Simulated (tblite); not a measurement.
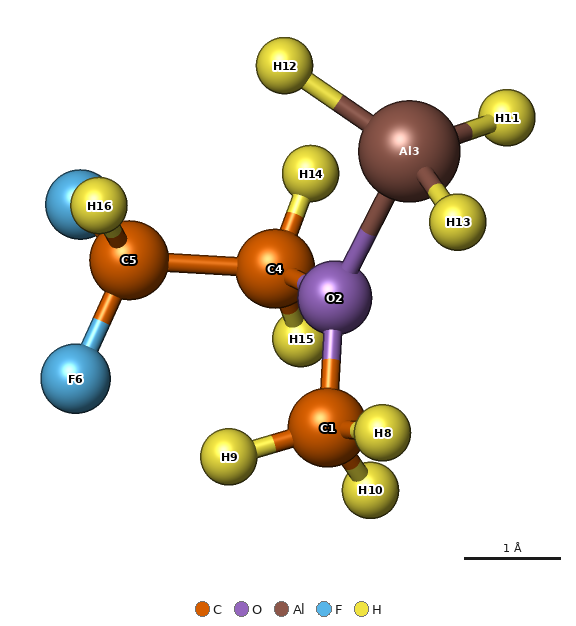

**Figure 1.** The structure (ball-and-stick view, seen at a tilt; atoms are numbered from 1 in the order of the input). Sticks mark near contacts. Bond lengths as drawn: Al–H 1.57 to 1.58 Å, Al–O 1.89 Å, C–C 1.53 Å, C–F 1.35 to 1.36 Å, C–H 1.09 to 1.10 Å and C–O 1.40 to 1.42 Å.

## Frequency calculation, with input and output: C3H9AlF2O

- system: C3H9AlF2O, SMILES C[O+]([AlH3-])CC(F)F
- method: GFN2-xTB harmonic vibrations, gas phase (tblite 0.8.0)

It belongs to a series of runs on one base structure; here: H on C replaced by CHF2.

### Input
```
{"job": {"kind": "ir", "xc": "GFN2-xTB", "basis": "xTB"}, "charge": 0, "multiplicity": 1}
C     -0.524305     1.593860    -0.395258
O     -0.538922     0.197763    -0.148060
Al    -1.779197    -0.916364     0.743522
C      0.564404    -0.524109    -0.626962
C      1.806976    -0.350481     0.247976
F      2.399827     0.850347     0.025949
F      2.724909    -1.283032    -0.075795
H     -1.467979     1.970839    -0.004192
H      0.305895     2.082540     0.116669
H     -0.462722     1.789906    -1.468433
H     -2.126854    -1.865997    -0.466592
H     -0.791949    -1.514480     1.824916
H     -2.766371     0.236931     1.139100
H      0.271925    -1.580054    -0.583359
H      0.800730    -0.248309    -1.661816
H      1.576035    -0.430416     1.320923
```

The first line tells a small driver script what to run in tblite; the rest is the geometry in Å.

Machine: 1 CPU thread, shared host.

Command:
```bash
OMP_NUM_THREADS=1 python <driver script> task.json out
```

### Output
```
mode    cm-1     km/mol
  1      51.7      5.11
  2      83.5      9.67
  3     127.0      0.83
  4     151.2      1.48
  5     169.4      2.42
  6     218.4      0.75
  7     265.5      0.75
  8     312.7      6.45
  9     366.8      7.02
 10     433.6     21.25
 11     484.9      0.55
 12     491.9     28.92
 13     511.1     20.27
 14     568.5     12.54
 15     770.1    248.96
 16     779.4    298.92
 17     793.6    711.77
 18     877.1     33.28
 19     952.6     55.69
 20    1034.9      9.34
 21    1050.8    148.16
 22    1091.9    109.13
 23    1117.0      5.50
 24    1130.8      5.90
 25    1151.8     62.70
 26    1222.3     15.09
 27    1241.8      2.71
 28    1263.6     27.01
 29    1324.6      9.45
 30    1394.9     14.58
 31    1407.2      7.74
 32    1452.5     12.95
 33    1466.2     10.06
 34    1619.3    380.26
 35    1646.1    174.57
 36    1677.0    316.42
 37    2901.8      9.30
 38    2932.0      4.73
 39    2938.9     13.18
 40    2977.2     15.48
 41    3000.9      8.26
 42    3027.5      0.07
```

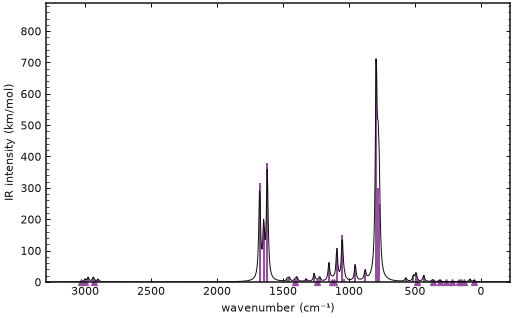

**Figure 2.** Harmonic infrared spectrum, unscaled: sticks (degenerate modes added up, dark ones marked on the axis) with a Lorentzian envelope of 16 cm⁻¹ full width, scaled to the tallest stick. 42 modes from 52 to 3028 cm⁻¹, none imaginary. The strongest line is at 794 cm⁻¹ (712 km/mol).

### Key numbers

| quantity | value |
| --- | --- |
| outcome | converged |
| total energy | −697.8129 eV |
| zero-point energy | 69.3060 kcal/mol |
| wall time | 0.79 s |
| peak memory | 0.18 GiB |

Hardware used: one thread of Arm Neoverse N1. The machine was shared with other jobs.
